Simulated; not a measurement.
BFGeO

Input

```
crystal:
  periodic: [false, false, false]
  atoms:
    - {symbol: B, position_ang: [0.625319, 0.140727, -0.229078]}
    - {symbol: F, position_ang: [1.739614, 0.827741, -0.411666]}
    - {symbol: Ge, position_ang: [-0.834181, -1.247110, -0.252613]}
    - {symbol: O, position_ang: [-0.453613, 0.484481, 0.490877]}
basis:
  gaussian:
    orbitals: def2-TZVPD
hamiltonian:
  xc: {name: PBE0}
output: {forces: true, orbitals: {seedname: orbitals}}
```

Launched as:

```sh
dft run input.yaml --threads 1 --pin off --max-ram 2610MiB --events-out events.jsonl --progress --plain --runs-dir runs
```

Geometry: r2SCAN-D4/def2-SVP.

All numbers below come from isolated molecule in a Gaussian basis; Kohn-Sham density functional theory, functional PBE0.

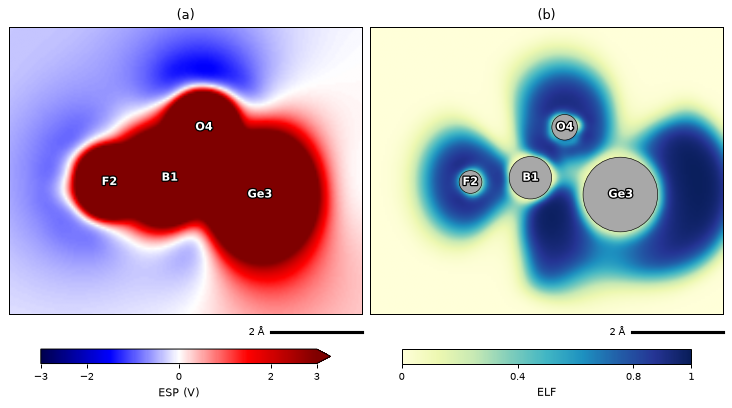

Figure 1. (a) molecular electrostatic potential; (b) ELF on the molecular plane. Grey discs cover the atomic cores in the ELF map.

Interpret the plot.

The plane passes through B, F, Ge and O nuclei.
B–F (1.32 Å): the ELF peaks at about 0.85 between the atoms: a polar covalent bond.
B–O (1.34 Å): the ELF peaks at about 0.90 between the atoms; a short, strongly polar bond.
Ge–O (1.92 Å): the ELF peaks at about 0.80 in the valence shell of O, 0.6 Å from its nucleus, and is about 0.30 at the midpoint.
Ge–B (2.01 Å): the ELF peaks at about 0.60 in the valence shell of B, 0.8 Å from its nucleus, and is about 0.45 at the midpoint.
The ELF also peaks beside F2 and O4, away from the bonds: lone-pair regions.
In this plane, outside the dense part of the molecule, the potential is most negative (−1.5 V) near O4.

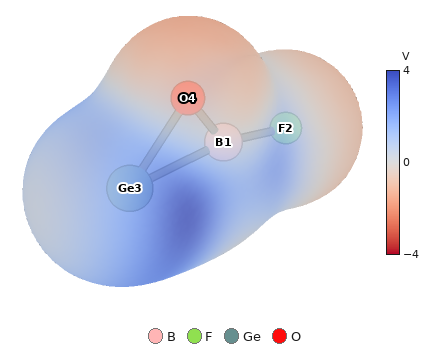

Figure 2. The electrostatic potential painted on the density surface at 0.004 e/bohr³, seen at a tilt; red is negative and blue positive.

Describe the electrostatic potential map.

The most negative region (about −1.4 V) lies over O4, the most positive (about +3.7 V) over Ge3. O4 is a likely acceptor of a hydrogen bond.

How polar is the molecule by this calculation?

Its dipole moment is 2.51 D.

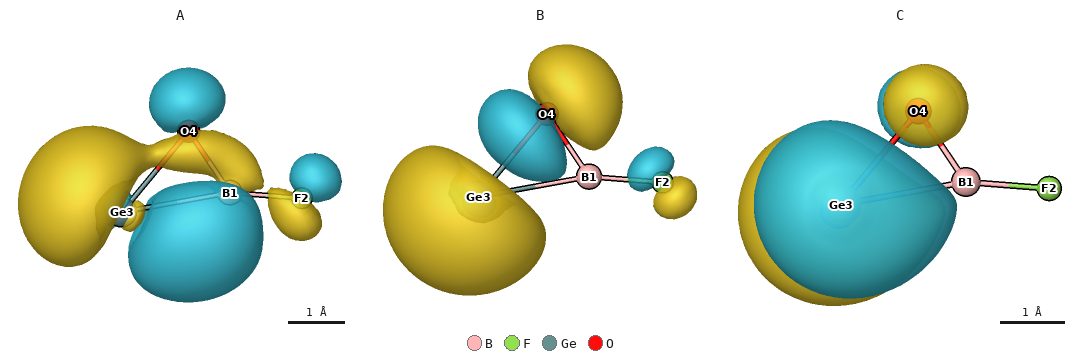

Figure 3. Three frontier orbitals at ±0.1 Å⁻³ᐟ² (yellow and cyan are the two phases), in no order.

Order the three orbitals by energy and name them.

B is the HOMO−1 (−9.53 eV). Its weight (Hirshfeld) is mainly on Ge3 (about 50 %) and O4 (about 45 %); it is symmetric in the molecular plane (an in-plane orbital: σ, lone-pair or in-plane π type). A is the HOMO (−6.55 eV). Its weight (Hirshfeld) is mainly on Ge3 (about 50 %), B1 (about 30 %) and O4 (about 15 %); it is symmetric in the molecular plane (an in-plane orbital: σ, lone-pair or in-plane π type). C is the LUMO (−3.09 eV). It lies mainly on Ge3 (about 80 %) and O4 (about 10 %); it changes sign across the molecular plane (π type); π-antibonding (a node) across B1–O4.

What is the HOMO–LUMO gap?

3.46 eV between the orbital energies.

Timing: the run behind this (4 atoms in its input) took 14 s (wall time) on one thread of AMD EPYC (Zen 3). The host was shared, so the time is rough. The program was a development build.
